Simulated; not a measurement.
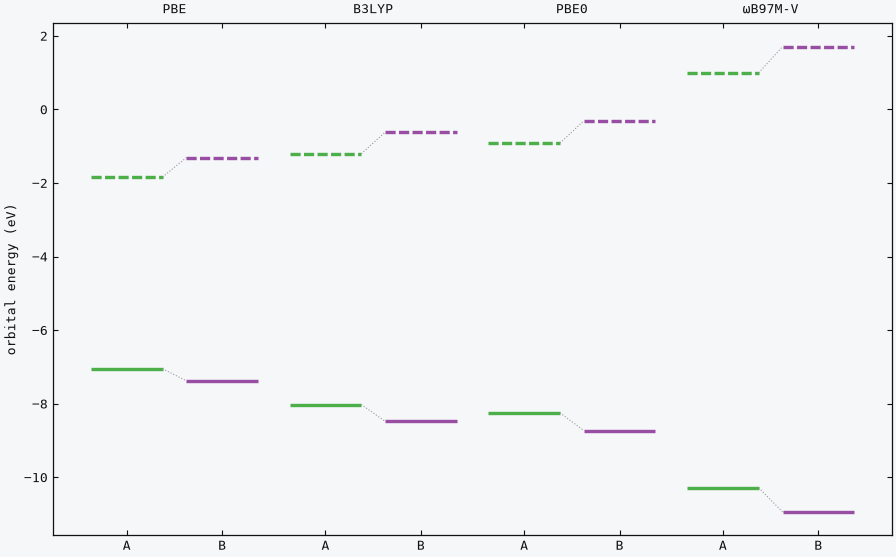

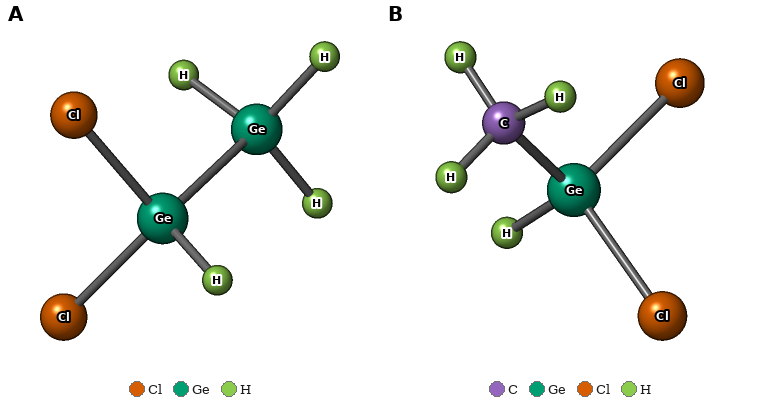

One change: A, Ge₂H₄Cl₂ (SMILES [Cl][GeH]([Cl])[GeH3]), becomes B, CH₄Cl₂Ge (SMILES [CH3][GeH]([Cl])[Cl]). GeH₃ on Ge is replaced by CH₃. HOMO (solid) and LUMO (dashed) computed in def2-TZVPP at PBE0-D4/def2-TZVP geometries, both minima by their frequencies, gas phase. Empty levels above zero depend strongly on the basis.

### What does the change do to HOMO and LUMO?

PBE: the HOMO falls by 0.33 eV, the LUMO rises by 0.53 eV, and the separation goes from 5.21 to 6.07 eV. B3LYP: the HOMO falls by 0.45 eV, the LUMO rises by 0.59 eV, and the separation goes from 6.82 to 7.86 eV. PBE0: the HOMO falls by 0.48 eV, the LUMO rises by 0.61 eV, and the separation goes from 7.33 to 8.42 eV. ωB97M-V: the HOMO falls by 0.66 eV, the LUMO rises by 0.71 eV, and the separation goes from 11.28 to 12.65 eV.

### Do the functionals agree on the effect?

They agree on the direction for both levels; the HOMO shift lies between −0.66 and −0.33 eV and the LUMO shift between 0.53 and 0.71 eV, while the separations themselves differ by up to 6.6 eV between functionals.
